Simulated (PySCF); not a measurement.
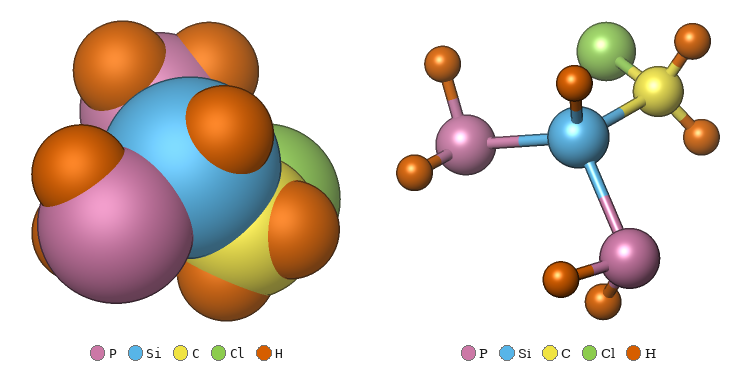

Two views of one molecule.

Geometry: an end point of a reaction path computed with GFN2-xTB.

Q: What is the molecular formula?

A: CH₇ClP₂Si, 12 atoms: 1 carbon, 7 hydrogen, 1 chlorine, 2 phosphorus and 1 silicon.

Q: Describe its rings.

A: It has no ring.

The PBE0/pcSseg-1 NMR shielding run behind this (12 atoms in its input) took 12 s of wall time on one thread of Arm Neoverse V1, with a peak memory of 0.79 GiB. The host was shared with other jobs.
